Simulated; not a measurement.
**C2H6CdClN (SMILES C[N](C)[Cd][Cl]): density, localisation and related maps**

```yaml
atoms:
  - { symbol: C, position_ang: [-1.1727, 0.4152, -0.5405] }
  - { symbol: C, position_ang: [0.3276, -1.3229, 0.1445] }
  - { symbol: Cd, position_ang: [1.3528, 1.4345, 0.7050] }
  - { symbol: Cl, position_ang: [2.8690, 3.0062, 1.3718] }
  - { symbol: N, position_ang: [-0.0416, 0.0614, 0.2749] }
  - { symbol: H, position_ang: [-1.0101, 0.2778, -1.6330] }
  - { symbol: H, position_ang: [-1.4726, 1.4638, -0.3829] }
  - { symbol: H, position_ang: [-2.0508, -0.2093, -0.2753] }
  - { symbol: H, position_ang: [0.6290, -1.6211, -0.8845] }
  - { symbol: H, position_ang: [-0.5242, -1.9779, 0.4218] }
  - { symbol: H, position_ang: [1.1590, -1.5848, 0.8188] }
```

Geometry: PBE0-D4/def2-SVP; core potentials replace the inner electrons of Cd.

All numbers below come from isolated molecule in a Gaussian basis; Kohn-Sham density functional theory, functional PBE0.

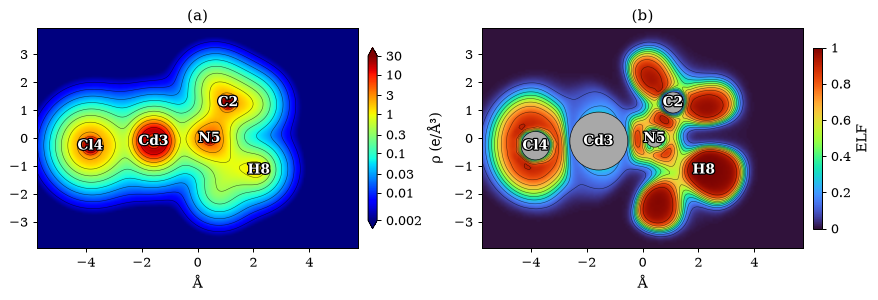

Figure 1. (a) electron density; (b) ELF on the plane of atoms C2, N5 and Cd3. Grey discs cover the atomic cores in the ELF map.

> What does the map show?

- Atoms in the plane: C, Cd, Cl, N and H.
- C–N (1.44 Å): the density is about 2 e/Å³ at the midpoint; the ELF peaks at about 0.90 between the atoms, as expected for a covalent bond.
- Cd–N (2.00 Å): the density is about 0.83 e/Å³ at the midpoint; the ELF peaks at about 0.85 in the valence shell of N, 0.6 Å from its nucleus, and is about 0.20 at the midpoint.
- Cd–Cl (2.28 Å): ρ at the midpoint is about 0.62 e/Å³; the ELF peaks at about 0.80 in the valence shell of Cl, 0.8 Å from its nucleus, and is about 0.30 at the midpoint.
- The ELF also peaks beside Cl4, away from the bonds: lone-pair regions.

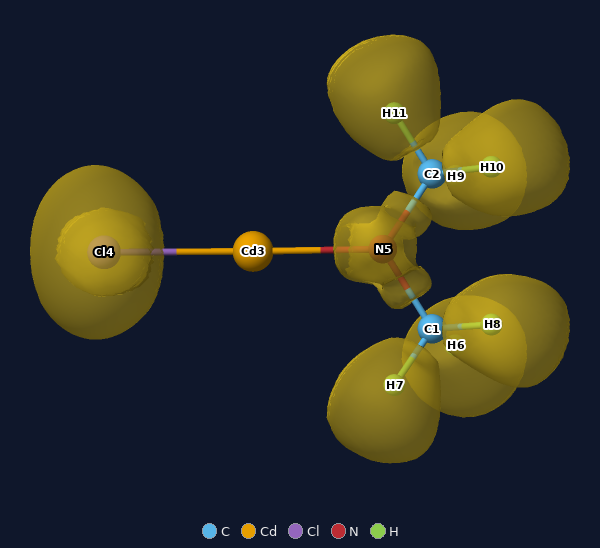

Figure 2. Isosurface of the electron localisation function at 0.75 (yellow), seen at a tilt. Core shells and regions of very low density are left out.

> What do the ELF domains correspond to?

At this value the surface marks out six regions around hydrogen nuclei, one region on N in which the atom's valence shell and bonds are merged and one region wrapped around Cl (its valence shell).

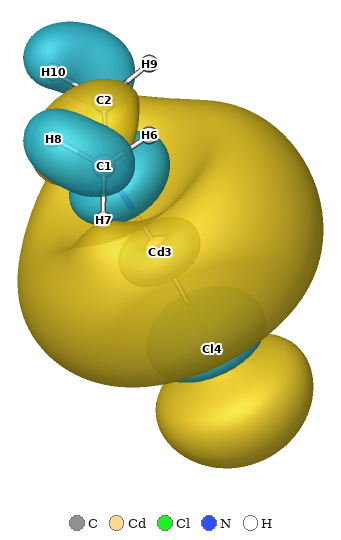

Figure 3. One frontier orbital at ±0.04 Å⁻³ᐟ² (yellow and cyan are the two phases), seen at an oblique angle.

> Which orbital is it: HOMO or LUMO?

The LUMO, at −1.44 eV. It lies mainly on Cd3 (about 55 %), Cl4 (about 20 %) and N5 (about 10 %).

The run behind this (11 atoms in its input) took 12 s on 2 threads of Arm Neoverse V2. Launch command: `dft run input.yaml --threads 2 --pin off --max-ram 5220MiB --events-out events.jsonl --progress --plain --runs-dir runs`. The host was shared with other jobs. The program was a development build.
